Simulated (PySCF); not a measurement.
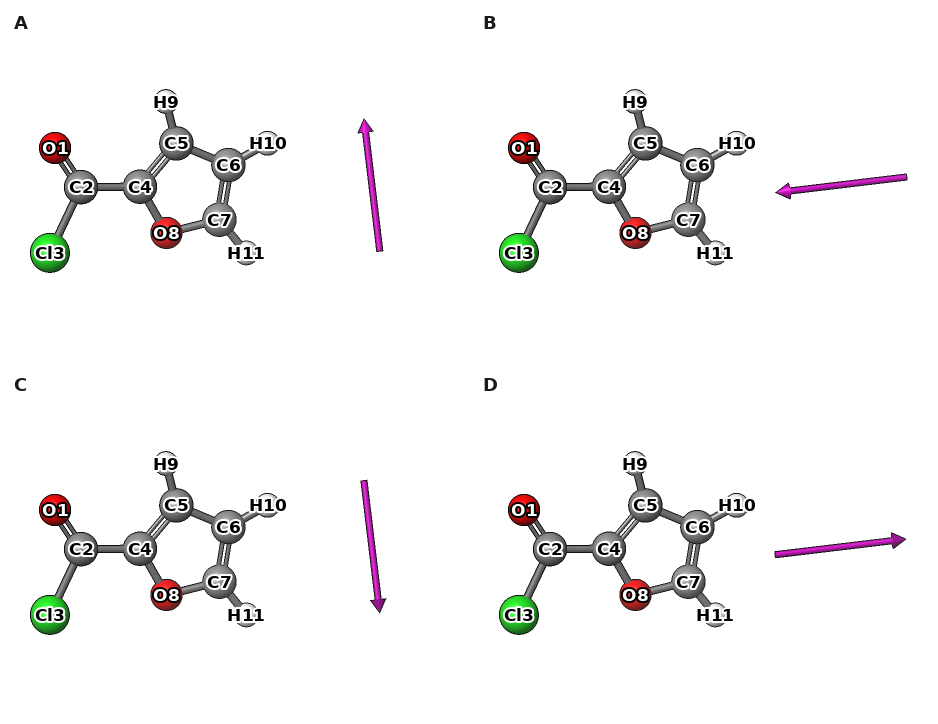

The same molecule four times, each with an arrow. Computed geometry: PBE0-D3(BJ)/def2-SVP optimisation. No frequency run is at hand to confirm it as a minimum. Method: PBE0/pcSseg-0, gas phase (PySCF 2.14.0).

Which arrow points along the dipole moment, from the negative to the positive end?

Answer. D. The dipole moment is 4.67 D; it points from the side of Cl3 to the side of H10 (the outermost atoms at the two ends).

The PBE0/pcSseg-0 NMR shielding run behind this (11 atoms in its input) took 7.2 s of wall time on one thread of Arm Neoverse V1, with a peak memory of 0.5 GiB. The host was shared, so the time is rough.
